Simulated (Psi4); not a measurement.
**Energy and gradient calculation of CH₅FOSn**

The run: energy and gradient calculation of CH₅FOSn, SMILES FC[O][SnH3]. Method and program: HF/def2-TZVP, RHF, core potentials def2 (Psi4 1.11).

The geometry comes from this level: PBE0-D4/def2-TZVP.

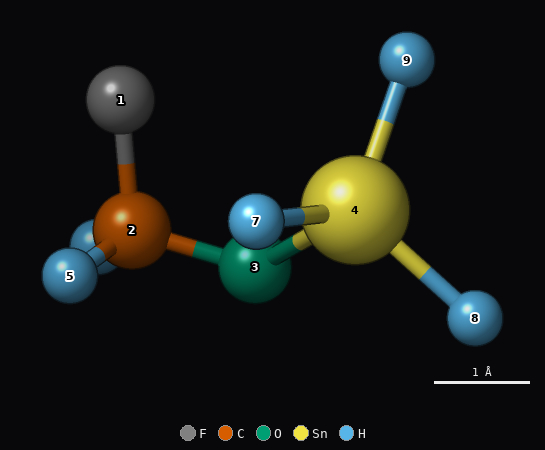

Figure 1. The structure (ball-and-stick view, seen at a tilt; atoms are numbered from 1 in the order of the input). Sticks mark near contacts. Bond lengths as drawn: C–F 1.40 Å, C–H 1.10 Å, C–O 1.35 Å, H–Sn 1.70 Å and O–Sn 1.99 Å.

**Key numbers**

| quantity | value |
| --- | --- |
| outcome | converged |
| total energy | −428.508886 hartree |
| basis functions | 173 |
| largest force | 0.888 eV/Å |
| HOMO | −11.87 eV |
| LUMO | 2.00 eV |
| dipole moment | 1.81 D |
| hardware | 1 thread of AMD EPYC (Zen 5), 16 GiB of memory available, shared host |
| wall time | 6.9 s |
| peak memory | 0.34 GiB |

**The input (ch5fosn.inp)**
```
memory 1600 mb

molecule {
  0 1
  F     -0.596800     1.754200     0.031500
  C     -1.291500     0.566100     0.277800
  O     -0.736000    -0.463400    -0.405000
  Sn     1.239300    -0.701500    -0.319700
  H     -1.258800     0.434000     1.369300
  H     -2.319100     0.724600    -0.066100
  H      1.690100    -0.390300     1.294800
  H      1.407800    -2.333100    -0.765300
  H      1.953500     0.363100    -1.434400
  symmetry c1
}

set basis def2-TZVP
set scf_type df
set diis false
set scf_initial_accelerator none
set maxiter 80

E = gradient("hf")
```

Command:
```bash
psi4 ch5fosn.inp ch5fosn.out -n 1
```

**What the program printed**
```
Psi4 1.11 release

gradient() will perform analytic gradient computation.

   => Loading Basis Set <=

    Name: DEF2-TZVP
    Role: ORBITAL
    Keyword: BASIS

    !!!  WARNING: ECP capability is in beta. Please check occupations closely.  !!!

         ---------------------------------------------------------
                                   SCF
                              RHF Reference
                        1 Threads,   1525 MiB Core
         ---------------------------------------------------------

  ==> Geometry <==

    Molecular point group: c1
    Full point group: C1

    Geometry (in Angstrom), charge = 0, multiplicity = 1:

       Center              X                  Y                   Z               Mass
    ------------   -----------------  -----------------  -----------------  -----------------
         F           -1.245135446146     2.060213616522     0.266922058030    18.998403162730
         C           -1.939835446146     0.872113616522     0.513222058030    12.000000000000
         O           -1.384335446146    -0.157386383478    -0.169577941970    15.994914619570
         SN           0.590964553854    -0.395486383478    -0.084277941970   119.902201630000
         H           -1.907135446146     0.740013616522     1.604722058030     1.007825032230
         H           -2.967435446146     1.030613616522     0.169322058030     1.007825032230
         H            1.041764553854    -0.084286383478     1.530222058030     1.007825032230
         H            0.759464553854    -2.027086383478    -0.529877941970     1.007825032230
         H            1.305164553854     0.669113616522    -1.198977941970     1.007825032230

  Running in c1 symmetry.

  Rotational constants: A =      0.37165  B =      0.06657  C =      0.05958 [cm^-1]
  Rotational constants: A =  11141.87528  B =   1995.83000  C =   1786.29513 [MHz]
  Nuclear repulsion =  215.208411609404635

  Charge       = 0
  Multiplicity = 1
  Electrons    = 50
  Nalpha       = 25
  Nbeta        = 25

  ==> Algorithm <==

  SCF Algorithm Type is DF.
  DIIS disabled.
  MOM disabled.
  Fractional occupation disabled.
  Guess Type is SAD.
  Energy threshold   = 1.00e-08
  Density threshold  = 1.00e-08
  Integral threshold = 1.00e-12

  ==> Primary Basis <==

  Basis Set: DEF2-TZVP
    Blend: DEF2-TZVP
    Number of shells: 69
    Number of basis functions: 173
    Number of Cartesian functions: 197
    Spherical Harmonics?: true
    Max angular momentum: 3

  Core potential: DEF2-TZVP
    Number of shells: 4
    Number of ECP primitives: 18
    Number of ECP core electrons: 28
    Max angular momentum: 3

   => Loading Basis Set <=

    Name: (DEF2-TZVP AUX)
    Role: JKFIT
    Keyword: DF_BASIS_SCF

  ==> Integral Setup <==

  DFHelper Memory: AOs need 0.126 GiB; user supplied 1.118 GiB.
  SCF_SUBTYPE=INCORE selected. In-core MEM_DF algorithm will be used.
  Using in-core AOs.

  ==> MemDFJK: Density-Fitted J/K Matrices <==

    J tasked:                   Yes
    K tasked:                   Yes
    wK tasked:                   No
    Memory [MiB]:              1144
    Algorithm:                 Core
    Schwarz Cutoff:           1E-12
    Mask sparsity (%):       2.5193
    Fitting Condition:        1E-10

   => Auxiliary Basis Set <=

  Basis Set: (DEF2-TZVP AUX)
    Blend: DEF2-UNIVERSAL-JKFIT
    Number of shells: 151
    Number of basis functions: 537
    Number of Cartesian functions: 684
    Spherical Harmonics?: true
    Max angular momentum: 5

  Minimum eigenvalue in the overlap matrix is 1.6009983147E-03.
  Reciprocal condition number of the overlap matrix is 2.2960196765E-04.
    Using symmetric orthogonalization.

  ==> Pre-Iterations <==

  SCF Guess: Superposition of Atomic Densities via on-the-fly atomic UHF (no occupation information).

 WARNING: Atomic UHF is not converging! Try casting from a smaller basis or call Rob at CCMST.
   -------------------------
    Irrep   Nso     Nmo
   -------------------------
     A        173     173
   -------------------------
    Total     173     173
   -------------------------

  ==> Iterations <==

                           Total Energy        Delta E     RMS |[F,P]|

   @DF-RHF iter SAD:  -426.51608072466843   -4.26516e+02   0.00000e+00
   @DF-RHF iter   1:  -428.38034200852269   -1.86426e+00   3.33155e-03
   @DF-RHF iter   2:  -428.46489731774255   -8.45553e-02   2.13974e-03
   @DF-RHF iter   3:  -428.48842493731490   -2.35276e-02   1.49689e-03
   @DF-RHF iter   4:  -428.49796948688095   -9.54455e-03   1.06579e-03
   @DF-RHF iter   5:  -428.50296158259778   -4.99210e-03   7.98352e-04
   @DF-RHF iter   6:  -428.50552588024578   -2.56430e-03   5.91425e-04
   @DF-RHF iter   7:  -428.50698607594791   -1.46020e-03   4.49818e-04
   @DF-RHF iter   8:  -428.50778771957380   -8.01644e-04   3.38861e-04
   @DF-RHF iter   9:  -428.50825309695892   -4.65377e-04   2.59118e-04
   @DF-RHF iter  10:  -428.50851669728632   -2.63600e-04   1.96992e-04
   @DF-RHF iter  11:  -428.50867093445964   -1.54237e-04   1.51049e-04
   @DF-RHF iter  12:  -428.50875987564382   -8.89412e-05   1.15432e-04
   @DF-RHF iter  13:  -428.50881214341467   -5.22678e-05   8.86423e-05
   @DF-RHF iter  14:  -428.50884260172802   -3.04583e-05   6.79367e-05
   @DF-RHF iter  15:  -428.50886054612289   -1.79444e-05   5.22100e-05
   @DF-RHF iter  16:  -428.50887106665635   -1.05205e-05   4.00772e-05
   @DF-RHF iter  17:  -428.50887727363926   -6.20698e-06   3.08108e-05
   @DF-RHF iter  18:  -428.50888092534120   -3.65170e-06   2.36703e-05
   @DF-RHF iter  19:  -428.50888308150257   -2.15616e-06   1.82001e-05
   @DF-RHF iter  20:  -428.50888435251534   -1.27101e-06   1.39880e-05
   @DF-RHF iter  21:  -428.50888510330964   -7.50794e-07   1.07558e-05
   @DF-RHF iter  22:  -428.50888554638016   -4.43071e-07   8.26821e-06
   @DF-RHF iter  23:  -428.50888580816581   -2.61786e-07   6.35759e-06
   @DF-RHF iter  24:  -428.50888596274808   -1.54582e-07   4.88765e-06
   @DF-RHF iter  25:  -428.50888605409489   -9.13468e-08   3.75810e-06
   @DF-RHF iter  26:  -428.50888610805453   -5.39596e-08   2.88928e-06
   @DF-RHF iter  27:  -428.50888613994215   -3.18876e-08   2.22149e-06
   @DF-RHF iter  28:  -428.50888615878222   -1.88401e-08   1.70792e-06
   @DF-RHF iter  29:  -428.50888616991608   -1.11339e-08   1.31313e-06
   @DF-RHF iter  30:  -428.50888617649531   -6.57923e-09   1.00955e-06
   @DF-RHF iter  31:  -428.50888618038397   -3.88866e-09   7.76169e-07
   @DF-RHF iter  32:  -428.50888618267982   -2.29585e-09   5.96722e-07
   @DF-RHF iter  33:  -428.50888618403883   -1.35901e-09   4.58766e-07
   @DF-RHF iter  34:  -428.50888618483998   -8.01151e-10   3.52696e-07
   @DF-RHF iter  35:  -428.50888618531434   -4.74358e-10   2.71152e-07
   @DF-RHF iter  36:  -428.50888618559418   -2.79840e-10   2.08458e-07
   @DF-RHF iter  37:  -428.50888618576215   -1.67972e-10   1.60260e-07
   @DF-RHF iter  38:  -428.50888618585748   -9.53264e-11   1.23204e-07
   @DF-RHF iter  39:  -428.50888618591500   -5.75255e-11   9.47168e-08
   @DF-RHF iter  40:  -428.50888618595047   -3.54703e-11   7.28158e-08
   @DF-RHF iter  41:  -428.50888618597031   -1.98384e-11   5.59788e-08
   @DF-RHF iter  42:  -428.50888618598293   -1.26192e-11   4.30348e-08
   @DF-RHF iter  43:  -428.50888618599174   -8.81073e-12   3.30838e-08
   @DF-RHF iter  44:  -428.50888618599186   -1.13687e-13   2.54337e-08
   @DF-RHF iter  45:  -428.50888618599510   -3.24007e-12   1.95525e-08
   @DF-RHF iter  46:  -428.50888618599981   -4.71800e-12   1.50313e-08
   @DF-RHF iter  47:  -428.50888618599936    4.54747e-13   1.15555e-08
   @DF-RHF iter  48:  -428.50888618599822    1.13687e-12   8.88339e-09
  Energy and wave function converged.

  ==> Post-Iterations <==

    Orbital Energies [Eh]
    ---------------------

    Doubly Occupied:

       1A    -26.274752     2A    -20.546887     3A    -11.353660
       4A     -5.881246     5A     -4.072446     6A     -4.070474
       7A     -4.070028     8A     -1.591342     9A     -1.381581
      10A     -1.340729    11A     -1.340130    12A     -1.334719
      13A     -1.334238    14A     -1.305400    15A     -0.908016
      16A     -0.732594    17A     -0.708456    18A     -0.697756
      19A     -0.647154    20A     -0.580574    21A     -0.565365
      22A     -0.500107    23A     -0.470276    24A     -0.456223
      25A     -0.436209

    Virtual:

      26A      0.073515    27A      0.112470    28A      0.124507
      29A      0.134133    30A      0.181884    31A      0.191032
      32A      0.198885    33A      0.221291    34A      0.234190
      35A      0.250555    36A      0.280554    37A      0.299796
      38A      0.312432    39A      0.364565    40A      0.405738
      41A      0.406494    42A      0.423918    43A      0.473415
      44A      0.478606    45A      0.510378    46A      0.520883
      47A      0.545640    48A      0.589652    49A      0.618843
      50A      0.654658    51A      0.666346    52A      0.712336
      53A      0.752497    54A      0.779749    55A      0.785517
      56A      0.820786    57A      0.849283    58A      0.860906
      59A      0.893574    60A      0.918504    61A      0.921650
      62A      0.940050    63A      0.970989    64A      0.993345
      65A      1.027611    66A      1.070357    67A      1.115965
      68A      1.132191    69A      1.142659    70A      1.186612
      71A      1.207254    72A      1.256743    73A      1.316689
      74A      1.328924    75A      1.372267    76A      1.378345
      77A      1.413715    78A      1.434370    79A      1.473957
      80A      1.672817    81A      1.801075    82A      1.848509
      83A      1.866821    84A      1.894088    85A      1.920523
      86A      1.925330    87A      1.957994    88A      1.988458
      89A      2.025347    90A      2.030114    91A      2.054179
      92A      2.093577    93A      2.145414    94A      2.172823
      95A      2.250369    96A      2.278966    97A      2.357250
      98A      2.411409    99A      2.490029   100A      2.514370
     101A      2.521574   102A      2.541241   103A      2.565993
     104A      2.589122   105A      2.611153   106A      2.657642
     107A      2.691808   108A      2.700963   109A      2.720273
     110A      2.735445   111A      2.747109   112A      2.774323
     113A      2.790389   114A      2.883157   115A      2.939668
     116A      3.025419   117A      3.056585   118A      3.068263
     119A      3.130317   120A      3.147970   121A      3.283793
     122A      3.357191   123A      3.372060   124A      3.406834
     125A      3.471068   126A      3.585966   127A      3.611982
     128A      3.682267   129A      3.740388   130A      3.760690
     131A      3.851463   132A      3.878463   133A      3.981696
     134A      4.074726   135A      4.126615   136A      4.186944
     137A      4.316781   138A      4.575126   139A      4.618350
     140A      4.867547   141A      5.493030   142A      5.633267
     143A      5.665148   144A      5.842535   145A      5.895528
     146A      6.300592   147A      6.361630   148A      6.456280
     149A      7.011570   150A      7.082186   151A      7.263597
     152A      7.421306   153A      7.423433   154A      7.445707
     155A      7.513995   156A      7.517482   157A      7.584445
     158A      7.750378   159A      7.793268   160A      7.875591
     161A      9.003351   162A      9.009639   163A      9.378753
     164A      9.423834   165A      9.642311   166A     23.567444
     167A     37.118292   168A     37.527386   169A     37.538059
     170A     37.631447   171A     45.292603   172A     58.900932
     173A    114.127193

    Final Occupation by Irrep:
              A
    DOCC [    25 ]
    NA   [    25 ]
    NB   [    25 ]

  @DF-RHF Final Energy:  -428.50888618599822

   => Energetics <=

    Nuclear Repulsion Energy =            215.2084116094046351
    One-Electron Energy =               -1102.2338718580217574
    Two-Electron Energy =                 458.5165740626189290
    Total Energy =                       -428.5088861859982217

Computation Completed

Properties will be evaluated at   0.000000,   0.000000,   0.000000 [a0]

Properties computed using the SCF density matrix

 Multipole Moments:

 ------------------------------------------------------------------------------------
     Multipole            Electronic (a.u.)      Nuclear  (a.u.)        Total (a.u.)
 ------------------------------------------------------------------------------------

 L = 1.  Multiply by 2.5417464519 to convert [e a0] to [Debye]
 Dipole X            :         43.3040192          -42.8719753            0.4320439
 Dipole Y            :        -27.1934799           26.7267383           -0.4667416
 Dipole Z            :         -6.9489919            7.2684591            0.3194672
 Magnitude           :                                                    0.7117365

 ------------------------------------------------------------------------------------

	total time  =          4 seconds =       0.07 minutes

         ------------------------------------------------------------
                                   SCF GRAD
         ------------------------------------------------------------

  ==> Geometry <==

    Molecular point group: c1
    Full point group: C1

    Geometry (in Angstrom), charge = 0, multiplicity = 1:

       Center              X                  Y                   Z               Mass
    ------------   -----------------  -----------------  -----------------  -----------------
         F           -1.245135446146     2.060213616522     0.266922058030    18.998403162730
         C           -1.939835446146     0.872113616522     0.513222058030    12.000000000000
         O           -1.384335446146    -0.157386383478    -0.169577941970    15.994914619570
         SN           0.590964553854    -0.395486383478    -0.084277941970   119.902201630000
         H           -1.907135446146     0.740013616522     1.604722058030     1.007825032230
         H           -2.967435446146     1.030613616522     0.169322058030     1.007825032230
         H            1.041764553854    -0.084286383478     1.530222058030     1.007825032230
         H            0.759464553854    -2.027086383478    -0.529877941970     1.007825032230
         H            1.305164553854     0.669113616522    -1.198977941970     1.007825032230

  Nuclear repulsion =  215.208411609404635

  ==> Basis Set <==

  Basis Set: DEF2-TZVP
    Blend: DEF2-TZVP
    Number of shells: 69
    Number of basis functions: 173
    Number of Cartesian functions: 197
    Spherical Harmonics?: true
    Max angular momentum: 3

  Core potential: DEF2-TZVP
    Number of shells: 4
    Number of ECP primitives: 18
    Number of ECP core electrons: 28
    Max angular momentum: 3

  ==> DFJKGrad: Density-Fitted SCF Gradients <==

    Gradient:                    1
    J tasked:                  Yes
    K tasked:                  Yes
    wK tasked:                  No
    Integrals threads:           1
    Memory [MiB]:             1144
    Schwarz Cutoff:          1E-12
    Fitting Condition:       1E-10

   => Auxiliary Basis Set <=

  Basis Set: (DEF2-TZVP AUX)
    Blend: DEF2-UNIVERSAL-JKFIT
    Number of shells: 151
    Number of basis functions: 537
    Number of Cartesian functions: 684
    Spherical Harmonics?: true
    Max angular momentum: 5

  -Total Gradient:
     Atom            X                  Y                   Z
    ------   -----------------  -----------------  -----------------
       1        0.006915186547     0.015134285017    -0.002237827234
       2        0.004757387459    -0.003927328962     0.002764173240
       3       -0.008603245289    -0.011494583960    -0.009581040472
       4        0.007193917618     0.000982935061     0.002878178686
       5       -0.000074023880    -0.001055163136     0.010048979184
       6       -0.009250469322    -0.000342007914    -0.003794822796
       7        0.000151636330     0.000280248842     0.000990987161
       8       -0.001014292800    -0.000314842818    -0.000354285909
       9       -0.000076096660     0.000736457874    -0.000714341860

	total time  =          2 seconds =       0.03 minutes

    Psi4 run time: 0:00:06.19
```

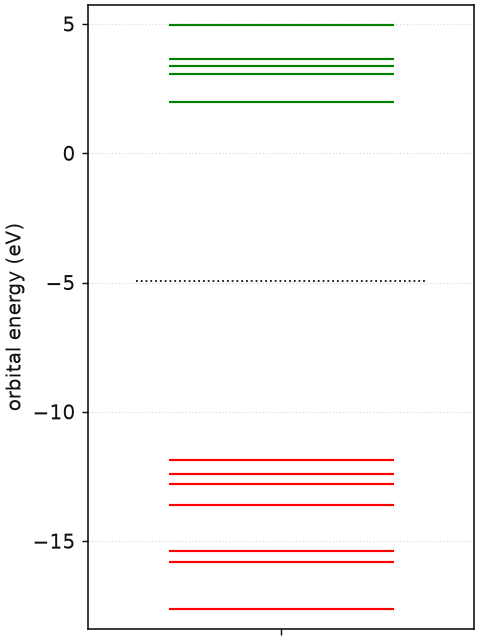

Figure 2. Orbital energies near the frontier; the dotted line parts filled from empty levels, and levels within 0.02 eV of each other stand side by side. Highest filled −11.87 eV, lowest empty 2.00 eV, 13.87 eV apart.
